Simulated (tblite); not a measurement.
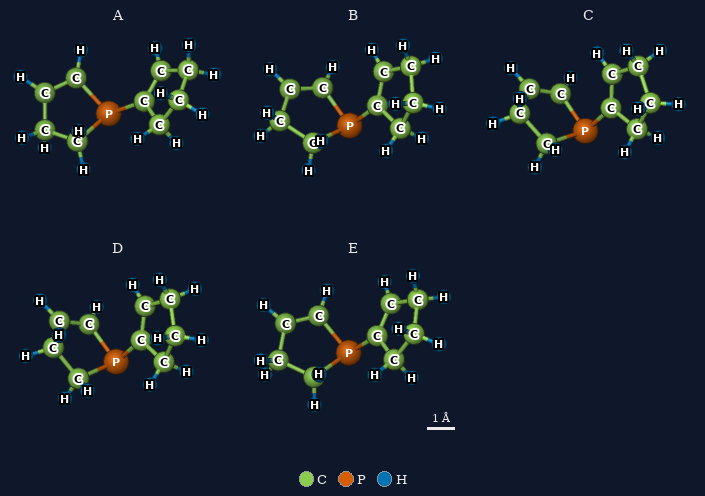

5 geometries from one relaxation of C$_{9}$H$_{13}$P, in shuffled order. Style: ball-and-stick. Shown at a tilt.

Level of theory: GFN2-xTB geometry optimisation, gas phase in tblite 0.8.0. 

Question: Order the frames from highest to lowest energy.

Answer: A, E, B, C, D. They are steps 0, 60, 108, 139, 188, at +21.7 kcal/mol, +1.57 kcal/mol, +0.82 kcal/mol, +0.46 kcal/mol relative to the last. The largest move after the best rigid fit is that of an H atom, 2.22 Å. Largest moves by element: H 2.22 Å, C 1.00 Å, P 0.69 Å. Some distances before and after: C–H 1.147 → 1.095 Å, C–C 1.450 → 1.497 Å, C–C 1.493 → 1.538 Å, C–H 1.127 → 1.092 Å. Among the angles between lasting bonds that change: C–P–C 112.7° → 98.4°, P–C–C 94.8° → 107.8°, C–C–P 105.9° → 114.0°. Groups turn about C–C by about 70°, C–P by about 65°, C–C by about 50°. The energy falls by 21.7 kcal/mol in 188 geometry steps.
